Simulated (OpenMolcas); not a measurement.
# A workflow on SiH2S (SMILES [SiH]S)

Wanted: a single-point energy (UHF/STO-3G), then the energy (CASSCF(2,2)/STO-3G), then the energy (CASPT2(2,2)/STO-3G), then the energy (SC-NEVPT2(2,2)/STO-3G), then a single-point energy (MRCI(2,2)/STO-3G) of SiH2S. 

Program for the calculation: OpenMolcas 26.06.

2 further runs of the same task are left out: 1 for a known fault of the program, 1 set aside as unsound or not needed.

**1. The molecule**

SiH2S has 4 atoms, charge 0, and is taken as a singlet. As SMILES, `[SiH]S`. The Si1–H3 distance was set to 3.050 Å, away from the relaxed value. At this shape a bond of the SMILES string is far longer than usual.

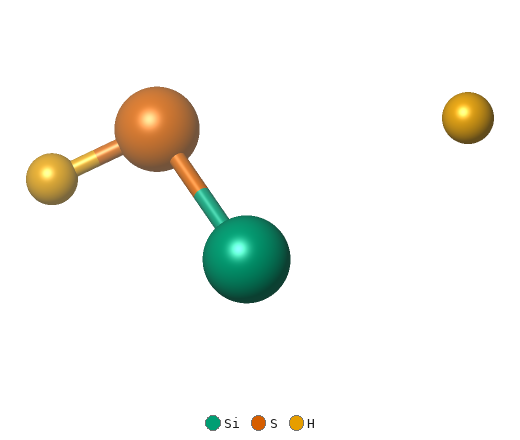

The structure, seen from a chosen angle (silicon teal, sulfur orange, hydrogen amber).

**2. The energy at UHF/STO-3G (run 1)**

File step1.input:

```
* H2SSi Hartree-Fock
>>> EXPORT MOLCAS_PRINT=2

&GATEWAY
 BasLib
 $CurrDir
 Coord
 4
 angstrom
 Si      -1.543109      -0.957999      -0.659206
 S       -1.089809       1.075201      -1.026906
 H        1.017500      -1.190800       0.981400
 H       -2.170009       1.362401      -1.776506
 Basis
 STO-3G
 Group
 NoSym

&SEWARD

&SCF
 UHF
 Scramble
 0.25
 PrOrbitals
 1 1
```

The basis set STO-3G is read from a file made from the Basis Set Exchange's data (not shown).

On the command line:

```sh
$ export MOLCAS_MEM=1860
$ pymolcas step1.input > step1.log
```

The log of the run:

```text
--- Start Module: gateway ---
[...]
--- Stop Module: gateway /rc=_RC_ALL_IS_WELL_ ---
--- Start Module: seward ---
[...]
      Basis functions           20
--- Stop Module: seward /rc=_RC_ALL_IS_WELL_ ---
--- Start Module: scf ---
[...]
       Convergence after  25 Iterations
[...]
::    Total SCF energy                               -679.7608447724
[...]
      Total spin, S                                     0.6081851858
[...]
      Total electronic charge=   32.000000
      Total            charge=   -0.000000
[...]
      Dipole Moment (debye):
      Origin of the operator (angstrom)=   -1.2778    0.1250   -0.8404
                   X= -8.6065E-01               Y= -9.9771E-01               Z= -2.0895E-01           Total=  1.3341E+00
      Quadrupole Moment (debye*angstrom):
[...]
--- Stop Module: scf /rc=_RC_ALL_IS_WELL_ ---
[...]
```

Wall time 2 s (1 thread of Arm Neoverse V1, shared host); peak memory 0.37 GiB.

**3. A single-point energy at CASSCF(2,2)/STO-3G (run 2)**

File step2.inp:

```
&gateway
baslib = $CurrDir
coord
4
angstrom
Si      -1.543109      -0.957999      -0.659206
S       -1.089809       1.075201      -1.026906
H        1.017500      -1.190800       0.981400
H       -2.170009       1.362401      -1.776506
basis = STO-3G
group = NoSym
&seward
&rasscf
fileorb = $CurrDir/step1.UnaOrb
spin = 1
nactel = 2 0 0
inactive = 15
ras2 = 2
orblisting = Nothing
orbappear = Compact
```

The basis set STO-3G is read from a file made from the Basis Set Exchange's data (not shown).

On the command line:

```sh
$ export MOLCAS_MEM=1860
$ pymolcas step2.inp > step2.log
```

The log of the run:

```text
--- Start Module: gateway ---
[...]
--- Stop Module: gateway /rc=_RC_ALL_IS_WELL_ ---
--- Start Module: seward ---
[...]
      Basis functions           20
--- Stop Module: seward /rc=_RC_ALL_IS_WELL_ ---
--- Start Module: rasscf ---
[...]
      Number of active orbitals                  2
[...]
      Spin quantum number                      0.0
[...]
      Active orbitals                            2
[...]
      Number of CSFs                             3
[...]
      Number of root(s) required                 1
[...]
      Convergence after  8 iterations
[...]
      printout of CI-coefficients larger than  0.05 for root  1
      energy=    -679.764724
      conf/sym  11     Coeff  Weight
             1  20  -0.81039 0.65674
             3  02   0.58589 0.34326
      Natural orbitals and occupation numbers for root  1
      sym 1:   1.313471   0.686529
      ************************************************************************************************************************
      *                                                    Final results                                                     *
[...]
::    RASSCF root number  1 Total energy:   -679.76472399
[...]
      Total electronic charge=   32.000000
      Total            charge=   -0.000000
[...]
      Dipole Moment (debye):
      Origin of the operator (angstrom)=   -1.2778    0.1250   -0.8404
                   X= -9.3869E-01               Y= -9.8708E-01               Z= -2.6019E-01           Total=  1.3868E+00
      Quadrupole Moment (debye*angstrom):
[...]
--- Stop Module: rasscf /rc=_RC_ALL_IS_WELL_ ---
[...]
```

Wall time 1.6 s (1 thread of Arm Neoverse V1, shared host); peak memory 0.37 GiB.

**4. The energy at CASPT2(2,2)/STO-3G (run 3)**

File step3.input:

```
&GATEWAY
  BasLib
  $CurrDir
  Coord
  4
  angstrom
  Si      -1.543109      -0.957999      -0.659206
  S       -1.089809       1.075201      -1.026906
  H        1.017500      -1.190800       0.981400
  H       -2.170009       1.362401      -1.776506
  Basis
  STO-3G
  Group
  NoSym

&SEWARD

&RASSCF
  FileOrb
  $CurrDir/step2.RasOrb
  Spin
  1
  Nactel
  2 0 0
  Inactive
  15
  Ras2
  2
  OrbListing
  Nothing
  OrbAppear
  Compact

&CASPT2
  Imaginary
  0.1
  Frozen
  10
```

The basis set STO-3G is read from a file made from the Basis Set Exchange's data (not shown).

On the command line:

```sh
$ export MOLCAS_MEM=1860
$ pymolcas step3.input > step3.log
```

The log of the run:

```text
--- Start Module: gateway ---
[...]
--- Stop Module: gateway /rc=_RC_ALL_IS_WELL_ ---
[...]
      Basis functions           20
[...]
--- Start Module: rasscf ---
[...]
      Number of active orbitals                  2
[...]
      Spin quantum number                      0.0
[...]
      Active orbitals                            2
[...]
      Number of CSFs                             3
[...]
      Number of root(s) required                 1
[...]
      Convergence after  4 iterations
[...]
      printout of CI-coefficients larger than  0.05 for root  1
      energy=    -679.764724
      conf/sym  11     Coeff  Weight
             1  20  -0.81039 0.65674
             3  02   0.58589 0.34326
      Natural orbitals and occupation numbers for root  1
      sym 1:   1.313471   0.686529
      ************************************************************************************************************************
      *                                                    Final results                                                     *
[...]
::    RASSCF root number  1 Total energy:   -679.76472399
[...]
      Total electronic charge=   32.000000
      Total            charge=   -0.000000
[...]
      Dipole Moment (debye):
      Origin of the operator (angstrom)=   -1.2778    0.1250   -0.8404
                   X= -9.3870E-01               Y= -9.8707E-01               Z= -2.6020E-01           Total=  1.3868E+00
      Quadrupole Moment (debye*angstrom):
[...]
--- Stop Module: rasscf /rc=_RC_ALL_IS_WELL_ ---
--- Start Module: caspt2 ---
[...]
 ###    WARNING: User changed nr of frozen orbitals.                         ###
 ###############################################################################
[...]
      E2 (Variational):          -0.0450809945
      Total energy:            -679.8098049852
[...]
      Reference weight:           0.97109
[...]
::    CASPT2 Root  1     Total energy:   -679.80980499
[...]
--- Stop Module: caspt2 /rc=_RC_ALL_IS_WELL_ ---
[...]
```

It took 1.6 s on 1 thread of Arm Neoverse V1, shared host; peak memory 0.37 GiB.

**5. The energy at SC-NEVPT2(2,2)/STO-3G (run 4)**

File step4.inp:

```
* H2SSi NEVPT2
>>> EXPORT MOLCAS_PRINT=2
&GATEWAY
BasLib = $CurrDir
Coord
4
angstrom
Si      -1.543109      -0.957999      -0.659206
S       -1.089809       1.075201      -1.026906
H        1.017500      -1.190800       0.981400
H       -2.170009       1.362401      -1.776506
Basis = STO-3G
Group = NoSym
&SEWARD
&RASSCF
FileOrb = $CurrDir/step2.RasOrb
Spin = 1
Nactel = 2 0 0
Inactive = 15
Ras2 = 2
OrbListing = Nothing
OrbAppear = Compact
&CASPT2
SC-NEVPT2
Frozen = 10
```

The basis set STO-3G is read from a file made from the Basis Set Exchange's data (not shown).

On the command line:

```sh
$ export MOLCAS_MEM=1860
$ pymolcas step4.inp > step4.log
```

The log of the run:

```text
--- Start Module: gateway ---
[...]
--- Stop Module: gateway /rc=_RC_ALL_IS_WELL_ ---
[...]
      Basis functions           20
[...]
--- Start Module: rasscf ---
[...]
      Number of active orbitals                  2
[...]
      Spin quantum number                      0.0
[...]
      Active orbitals                            2
[...]
      Number of CSFs                             3
[...]
      Number of root(s) required                 1
[...]
      Convergence after  4 iterations
[...]
      printout of CI-coefficients larger than  0.05 for root  1
      energy=    -679.764724
      conf/sym  11     Coeff  Weight
             1  20  -0.81039 0.65674
             3  02   0.58589 0.34326
      Natural orbitals and occupation numbers for root  1
      sym 1:   1.313471   0.686529
      ************************************************************************************************************************
      *                                                    Final results                                                     *
[...]
::    RASSCF root number  1 Total energy:   -679.76472399
[...]
      Total electronic charge=   32.000000
      Total            charge=   -0.000000
[...]
      Dipole Moment (debye):
      Origin of the operator (angstrom)=   -1.2778    0.1250   -0.8404
                   X= -9.3870E-01               Y= -9.8707E-01               Z= -2.6020E-01           Total=  1.3868E+00
      Quadrupole Moment (debye*angstrom):
[...]
--- Stop Module: rasscf /rc=_RC_ALL_IS_WELL_ ---
--- Start Module: caspt2 ---
[...]
 ###    WARNING: User changed nr of frozen orbitals.                         ###
 ###############################################################################
[...]
      E2 (Variational):          -0.0448358325
[...]
      E2 (Variational):          -0.0448139105
      Total energy:            -679.8095379013
[...]
      Reference weight:           0.97123
[...]
::    SC-NEVPT2 Root  1     Total energy:   -679.80953790
[...]
--- Stop Module: caspt2 /rc=_RC_ALL_IS_WELL_ ---
[...]
```

Wall time 1.6 s (1 thread of Arm Neoverse V1, shared host); peak memory 0.37 GiB.

**6. The energy at MRCI(2,2)/STO-3G (run 5)**

File step5.inp:

```
* H2SSi MRCI

&gateway
  baslib=$CurrDir
  coord
  4
  angstrom
  Si      -1.543109      -0.957999      -0.659206
  S       -1.089809       1.075201      -1.026906
  H        1.017500      -1.190800       0.981400
  H       -2.170009       1.362401      -1.776506
  basis=STO-3G
  group=NoSym

&seward

&rasscf
  fileorb=$CurrDir/step2.RasOrb
  spin=1
  nactel=2 0 0
  inactive=15
  ras2=2
  orblisting=Nothing
  orbappear=Compact

&motra
  lumorb
  frozen=10

&guga
  electrons=12
  spin=1
  inactive=5
  active=2
  ciall=1

&mrci
  sdci
```

The basis set STO-3G is read from a file made from the Basis Set Exchange's data (not shown).

On the command line:

```sh
$ export MOLCAS_MEM=1860
$ pymolcas step5.inp > step5.log
```

The log of the run:

```text
--- Start Module: gateway ---
[...]
--- Stop Module: gateway /rc=_RC_ALL_IS_WELL_ ---
[...]
      Basis functions           20
[...]
      Number of active orbitals                  2
[...]
      Spin quantum number                      0.0
[...]
      Active orbitals                            2
[...]
      Number of CSFs                             3
[...]
      Number of root(s) required                 1
[...]
      Convergence after  4 iterations
[...]
      printout of CI-coefficients larger than  0.05 for root  1
      energy=    -679.764724
      conf/sym  11     Coeff  Weight
             1  20  -0.81039 0.65674
             3  02   0.58589 0.34326
      Natural orbitals and occupation numbers for root  1
      sym 1:   1.313471   0.686529
      ************************************************************************************************************************
      *                                                    Final results                                                     *
[...]
::    RASSCF root number  1 Total energy:   -679.76472399
[...]
      Dipole Moment (debye):
      Origin of the operator (angstrom)=   -1.2778    0.1250   -0.8404
                   X= -9.3870E-01               Y= -9.8707E-01               Z= -2.6020E-01           Total=  1.3868E+00
      Quadrupole Moment (debye*angstrom):
[...]
      *** WARNING: Default frozen orbitals is overwritten by user input.
      *** Default values:   7
[...]
--- Start Module: guga ---
[...]
--- Stop Module: guga /rc=_RC_ALL_IS_WELL_ ---
--- Start Module: mrci ---
[...]
       (But an ACPF correction will be computed)
       USE THE DEFAULT ACPF G-VALUE GFAC=  0.16666666666666666
[...]
                      CI ENERGY:  -679.82590802
[...]
                ACPF CORRECTION:    -0.00330784
[...]
      Total electronic charge=   32.000000
      Total            charge=   -0.000000
[...]
     ACPF CORRECTION:     -0.00330784
[...]
  CI State   1     Total energy:   -679.82590802     QDav:     -0.00401280     QACPF:     -0.00330784
[...]
--- Stop Module: mrci /rc=_RC_ALL_IS_WELL_ ---
[...]
```

Wall time 1.7 s (1 thread of Arm Neoverse V1, shared host); peak memory 0.37 GiB.

**7. Summary of results**

| quantity | value |
| --- | --- |
| run 1, UHF/STO-3G: total energy | -679.76084 Eh |
| run 1, UHF/STO-3G: dipole moment | 1.33 D |
| run 1, UHF/STO-3G: HOMO energy | -4.58 eV |
| run 1, UHF/STO-3G: LUMO energy | 6.20 eV |
| run 1, UHF/STO-3G: HOMO–LUMO gap | 10.78 eV |
| run 1, UHF/STO-3G: ⟨S²⟩ | 0.978 |
| run 2, CASSCF(2,2)/STO-3G: total energy | -679.76472 Eh |
| run 2, CASSCF(2,2)/STO-3G: dipole moment (CASSCF density) | 1.39 D |
| run 3, CASPT2(2,2)/STO-3G: total energy | -679.80980 Eh |
| run 3, CASPT2(2,2)/STO-3G: dipole moment (CASSCF density) | 1.39 D |
| run 4, SC-NEVPT2(2,2)/STO-3G: total energy | -679.80954 Eh |
| run 4, SC-NEVPT2(2,2)/STO-3G: dipole moment (CASSCF density) | 1.39 D |
| run 5, MRCI(2,2)/STO-3G: total energy | -679.82591 Eh |
| run 5, MRCI(2,2)/STO-3G: dipole moment (CASSCF density) | 1.39 D |

What this shows: ⟨S²⟩ (run 1, UHF/STO-3G) is 0.98 where a pure singlet has 0.00: the reference is spin-contaminated. Mulliken charges (run 3, CASPT2(2,2)/STO-3G) of the CASSCF density run from -0.15 on S2 to +0.23 on Si1. Mulliken charges (run 5, MRCI(2,2)/STO-3G) of the CASSCF density run from -0.15 on S2 to +0.23 on Si1.
